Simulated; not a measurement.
# Single-point calculation of C₂HF₂Si

The run: single-point calculation of C₂HF₂Si, multiplicity 2, SMILES [C]#C[SiH](F)F. Method and program: PBE/def2-SVPD, UKS.

The geometry comes from this level: PBE0-D4/def2-TZVP.

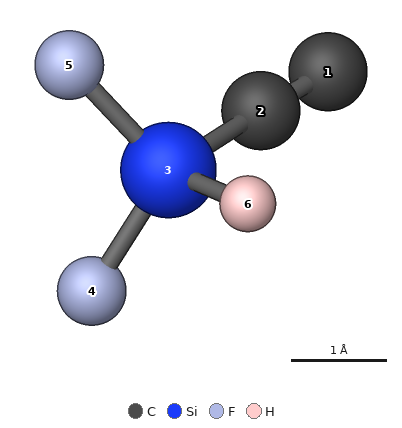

The structure as given in the input (ball-and-stick view, seen at a tilt; atoms are numbered from 1 in the order of the input). Bond lengths as drawn: C–C 1.21 Å, C–Si 1.81 Å, F–Si 1.58 Å and H–Si 1.47 Å.

**The input**
```yaml
crystal:
  periodic: [false, false, false]
  atoms:
    - symbol: C
      position_ang: [0.858400, -2.085100, 1.052200]
    - symbol: C
      position_ang: [0.445300, -1.082600, 0.512900]
    - symbol: Si
      position_ang: [-0.183000, 0.459200, -0.201300]
    - symbol: F
      position_ang: [-1.479900, 0.138200, -1.044000]
    - symbol: F
      position_ang: [0.904100, 1.043400, -1.187100]
    - symbol: H
      position_ang: [-0.502800, 1.463000, 0.821300]
basis:
  gaussian:
    orbitals: def2-SVPD
magnetization:
  spin_polarized: true
  initial_magnetization: 1
hamiltonian:
  xc: {name: PBE}
accuracy: high
output: {orbitals: {seedname: orbitals}}
```

Launched with:
```bash
dft run run.yaml --threads 1 --pin off --max-ram 3480MiB --events-out events.jsonl --progress --plain --runs-dir runs
```

**Output**
```
Functional definition: PBE
  name "PBE"
  parameter kappa = 0.804
  parameter beta = 0.06672455060314922
  exchange = pbe_x(kappa = kappa, mu = beta*pi^2/3)
  correlation = pbe_c(beta = beta)
2309 factors; integrals over basis functions are off by at most 3.2e-9 eV
mean field evaluation 1: about -15372.5614 eV, gradient 4.3e1 eV
mean field evaluation 2: about -15351.4239 eV, gradient 8.1e1 eV
mean field evaluation 4: about -15379.7951 eV, gradient 8.0e0 eV
mean field evaluation 8: about -15380.0800 eV, gradient 1.6e-1 eV
mean field evaluation 16: about -15380.0803 eV, gradient 8.8e-4 eV
mean field evaluation 32: about -15377.7304 eV, gradient 1.5e1 eV
mean field -15380.08031705 eV, -565.2075266587 hartree, gradient 9.7e-9 eV, S^2 0.772736; 6 other end points of the search recorded, 0 dependent functions left out
reference -15380.08032138 eV, -565.2075268177 hartree; 23, 22 occupied and 95, 96 virtual orbitals, 2309 factors
Total energy: -15380.08032138 eV, -565.2075268177 hartree
```

**Summary**

- outcome: converged
- total energy: −565.207527 hartree
- basis functions: 118
- ⟨S²⟩: 0.773
- SCF solution under orbital rotations: stable
- HOMO (either spin): −7.91 eV
- LUMO (either spin): −6.63 eV
- hardware: 1 thread of Intel Xeon @ 2.50GHz (Skylake/Cascade Lake), 32 GiB of memory available, shared host
- wall time: 21 s
- peak memory: 0.42 GiB
